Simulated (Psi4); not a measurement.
**C3H2F4 (2,3,3,3-tetrafluoropropene): MP2/def2-SVP**

Aim: the energy change on altering one bond length of C3H2F4 (2,3,3,3-tetrafluoropropene) at MP2/def2-SVP, from 2 runs. The job is set up through a Python script.

The calculation is run with Psi4 1.11.

2 further runs of the same task are left out: 2 set aside as unsound or not needed.

### 1 The structure to begin with

C3H2F4: 9 atoms, total charge 0, spin state singlet. As SMILES, `C=C(F)C(F)(F)F`. The shape is that of a PBE0-D4/def2-TZVP optimisation.

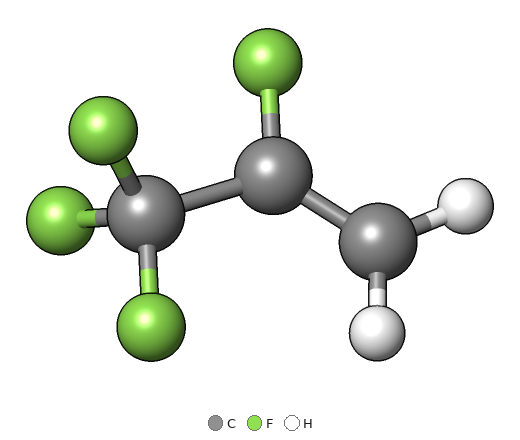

The structure, seen from a chosen angle (carbon grey, fluorine green, hydrogen white).

### 2 The energy at MP2/def2-SVP

job.py reads:

```python
import psi4

psi4.set_memory(1600000000)
psi4.set_num_threads(1)
psi4.core.set_output_file('output.dat', False)

molecule = psi4.geometry("""
C      0.26701830    -1.78049995     2.02880997
C     -0.06557350    -0.99342902    -0.30556871
F     -0.42670016    -2.55698842    -2.24121518
C     -0.09543117     1.71832797    -1.16255951
F     -2.30338717     2.29941875    -2.23781368
F      0.27079775     3.28755654     0.77025237
F      1.71133598     2.14294943    -2.87200576
H      0.25719173    -3.77831841     2.46042341
H      0.55217797    -0.42651119     3.52774073
units au
symmetry c1
no_reorient
no_com
""")

psi4.set_options(dict(puream=True, e_convergence=1e-09, d_convergence=1e-08, scf_type='pk', num_frozen_docc=7, mp2_type='conv'))

energy_value = psi4.energy('mp2/def2-SVP')
print('E =', round(energy_value, 9))
```

Run with:

```bash
$ python job.py
```

output.dat:

```text
[...]
  Running in c1 symmetry.
[...]
  Nuclear repulsion =  334.196036503398943
[...]
  Multiplicity = 1
[...]
  Nalpha       = 28
  Nbeta        = 28
[...]
    Number of basis functions: 108
[...]
   @RHF iter   1:  -511.93683562471807   -5.83685e-01   5.52602e-03 ADIIS/DIIS
[...]
   @RHF iter  12:  -512.09403547918714   -6.02540e-12   6.75868e-09 DIIS
[...]
    Orbital Energies [Eh]
    ---------------------
    Doubly Occupied:
       1A    -26.352526     2A    -26.343481     3A    -26.343404
       4A    -26.330790     5A    -11.531676     6A    -11.365222
       7A    -11.278325     8A     -1.730729     9A     -1.640108
      10A     -1.629188    11A     -1.624150    12A     -1.108274
      13A     -0.992192    14A     -0.894542    15A     -0.846416
      16A     -0.843501    17A     -0.816245    18A     -0.738371
      19A     -0.730946    20A     -0.721657    21A     -0.712470
      22A     -0.696057    23A     -0.682174    24A     -0.677265
      25A     -0.662638    26A     -0.616776    27A     -0.579525
      28A     -0.423301
[...]
  @RHF Final Energy:  -512.09403547918714
   => Energetics <=
    Nuclear Repulsion Energy =            334.1960365033989433
    One-Electron Energy =               -1374.7562440150315979
    Two-Electron Energy =                 528.4661720324454564
    Total Energy =                       -512.0940354791871414
[...]
 Multipole Moments:
 ------------------------------------------------------------------------------------
     Multipole            Electronic (a.u.)      Nuclear  (a.u.)        Total (a.u.)
 ------------------------------------------------------------------------------------
 L = 1.  Multiply by 2.5417464519 to convert [e a0] to [Debye]
 Dipole X            :          5.4099429           -5.2861309            0.1238119
 Dipole Y            :        -36.4507401           36.0179911           -0.4327490
 Dipole Z            :         50.7743748          -49.8747856            0.8995892
 Magnitude           :                                                    1.0059134
[...]
	SCS-MP2 Total Energy (a.u.)        :  -513.17237257905731
	SOS-MP2 Total Energy (a.u.)        :  -513.07156412470067
	SCSN-MP2 Total Energy (a.u.)       :  -512.62630411818964
[...]
	SOS-PI-MP2 Total Energy (a.u.)     :  -513.23448556561959
[...]
	MP2 Total Energy (a.u.)            :  -513.21106804685144
[...]
```

Standard output:

```text
E = -513.211068047
```

It took 8.7 s on 1 thread of Intel Xeon Platinum 8375C at 2.90GHz (Ice Lake), shared host; peak memory 0.77 GiB.

### 3 The distorted shape at the same level

calc.py reads:

```python
import psi4

psi4.set_memory(1600000000)
psi4.set_num_threads(1)
psi4.core.set_output_file('c3h2f4.out', False)

molecule = psi4.geometry("""
0 1
C
C 1 1.315452
F 2 1.330526 1 123.04249
C 2 1.9565 1 125.89156 3 179.97402
F 4 1.335468 2 110.92276 1 -120.2062
F 4 1.331631 5 108.11929 2 -122.17043
F 4 1.33526 6 108.13174 5 115.99332
H 1 1.081603 2 120.47322 3 0.00032
H 1 1.079495 8 119.62158 2 -179.99984
units angstrom
symmetry c1
no_reorient
no_com
""")

psi4.set_options({
    'basis': 'def2-SVP',
    'reference': 'rhf',
    'puream': True,
    'e_convergence': 1e-09,
    'd_convergence': 1e-08,
    'scf_type': 'pk',
    'num_frozen_docc': 7,
    'mp2_type': 'conv',
})

E, wfn = psi4.energy("mp2", molecule=molecule, return_wfn=True)
print(f'mp2 energy: {E:.10f} Eh')
for k, v in sorted(psi4.core.scalar_variables().items()):
    print(f'{k:45s} {v:18.10f}')
```

Run with:

```bash
$ python calc.py
```

c3h2f4.out:

```text
[...]
  Running in c1 symmetry.
[...]
  Nuclear repulsion =  313.958491809211353
[...]
  Multiplicity = 1
[...]
  Nalpha       = 28
  Nbeta        = 28
[...]
    Number of basis functions: 108
[...]
   @RHF iter   1:  -511.83528181126485   -1.00666e+00   5.95348e-03 ADIIS/DIIS
[...]
   @RHF iter  13:  -512.02279873874988   -1.81899e-12   2.51998e-09 DIIS
[...]
    Orbital Energies [Eh]
    ---------------------
    Doubly Occupied:
       1A    -26.357230     2A    -26.350367     3A    -26.350286
       4A    -26.334999     5A    -11.557132     6A    -11.394708
       7A    -11.273647     8A     -1.729913     9A     -1.637901
      10A     -1.632146    11A     -1.626713    12A     -1.071170
      13A     -0.970633    14A     -0.856902    15A     -0.843316
      16A     -0.841924    17A     -0.816005    18A     -0.730063
      19A     -0.729587    20A     -0.725986    21A     -0.720338
      22A     -0.697866    23A     -0.684238    24A     -0.681485
      25A     -0.666400    26A     -0.615215    27A     -0.500435
      28A     -0.417822
[...]
  @RHF Final Energy:  -512.02279873874988
   => Energetics <=
    Nuclear Repulsion Energy =            313.9584918092113526
    One-Electron Energy =               -1334.3337277034677300
    Two-Electron Energy =                 508.3524371555064363
    Total Energy =                       -512.0227987387498843
[...]
 Multipole Moments:
 ------------------------------------------------------------------------------------
     Multipole            Electronic (a.u.)      Nuclear  (a.u.)        Total (a.u.)
 ------------------------------------------------------------------------------------
 L = 1.  Multiply by 2.5417464519 to convert [e a0] to [Debye]
 Dipole X            :          0.0011676           -0.0017626           -0.0005950
 Dipole Y            :          2.5590318           -2.6837794           -0.1247476
 Dipole Z            :          5.8277686           -6.7310555           -0.9032869
 Magnitude           :                                                    0.9118604
[...]
	SCS-MP2 Total Energy (a.u.)        :  -513.11406438231904
	SOS-MP2 Total Energy (a.u.)        :  -513.01279125462554
	SCSN-MP2 Total Energy (a.u.)       :  -512.55752085297161
[...]
	SOS-PI-MP2 Total Energy (a.u.)     :  -513.17779000727148
[...]
	MP2 Total Energy (a.u.)            :  -513.15161188506011
[...]
```

Standard output:

```text
mp2 energy: -513.1516118851 Eh
CURRENT CORRELATION ENERGY                         -1.1288131463
CURRENT ENERGY                                   -513.1516118851
CURRENT REFERENCE ENERGY                         -512.0227987387
DD SOLVATION ENERGY                                 0.0000000000
HF KINETIC ENERGY                                 510.5116453884
HF POTENTIAL ENERGY                             -1022.5344441272
HF TOTAL ENERGY                                  -512.0227987387
HF VIRIAL RATIO                                     2.0029600762
MP2 CORRELATION ENERGY                             -1.1288131463
MP2 DOUBLES ENERGY                                 -1.1288131463
MP2 OPPOSITE-SPIN CORRELATION ENERGY               -0.8249937632
MP2 SAME-SPIN CORRELATION ENERGY                   -0.3038193831
MP2 SINGLES ENERGY                                  0.0000000000
MP2 TOTAL ENERGY                                 -513.1516118851
NUCLEAR REPULSION ENERGY                          313.9584918092
ONE-ELECTRON ENERGY                             -1334.3337277035
PCM POLARIZATION ENERGY                             0.0000000000
PE ENERGY                                           0.0000000000
SCF ITERATION ENERGY                             -512.0227987387
SCF ITERATIONS                                     13.0000000000
SCF TOTAL ENERGY                                 -512.0227987387
SCS(N)-MP2 CORRELATION ENERGY                      -0.5347221142
SCS(N)-MP2 TOTAL ENERGY                          -512.5575208530
SCS-MP2 CORRELATION ENERGY                         -1.0912656436
SCS-MP2 TOTAL ENERGY                             -513.1140643823
SCS-MP2-VDW CORRELATION ENERGY                     -1.2079017085
SCS-MP2-VDW TOTAL ENERGY                         -513.2307004472
SOS-MP2 CORRELATION ENERGY                         -0.9899925159
SOS-MP2 TOTAL ENERGY                             -513.0127912546
SOS-PI-MP2 CORRELATION ENERGY                      -1.1549912685
SOS-PI-MP2 TOTAL ENERGY                          -513.1777900073
TWO-ELECTRON ENERGY                               508.3524371555
```

Wall time 8.7 s (1 thread of Intel Xeon Platinum 8375C at 2.90GHz (Ice Lake), shared host); peak memory 0.77 GiB.

### 4 Outcome

Level: MP2/def2-SVP, 7 core orbitals frozen.

| quantity | value |
| --- | --- |
| first shape: total energy | -513.21107 Eh |
| first shape: HOMO energy (Hartree–Fock orbitals) | -11.52 eV |
| first shape: LUMO energy (Hartree–Fock orbitals) | 3.49 eV |
| first shape: HOMO–LUMO gap (Hartree–Fock orbitals) | 15.00 eV |
| first shape: correlation energy (7 core orbitals frozen) | -1117.0 mEh |
| distorted shape: total energy | -513.15161 Eh |
| distorted shape: HOMO energy (Hartree–Fock orbitals) | -11.37 eV |
| distorted shape: LUMO energy (Hartree–Fock orbitals) | 3.81 eV |
| distorted shape: HOMO–LUMO gap (Hartree–Fock orbitals) | 15.18 eV |
| distorted shape: correlation energy (7 core orbitals frozen) | -1128.8 mEh |
| energy change with the C2–C4 bond stretched from 1.505 to 1.956 Å | 1.618 eV |

In words: With the C2–C4 bond stretched from 1.505 to 1.956 Å the energy rises by 1.62 eV (156 kJ/mol). The first shape isn't relaxed at this level, so the change isn't measured from a minimum.
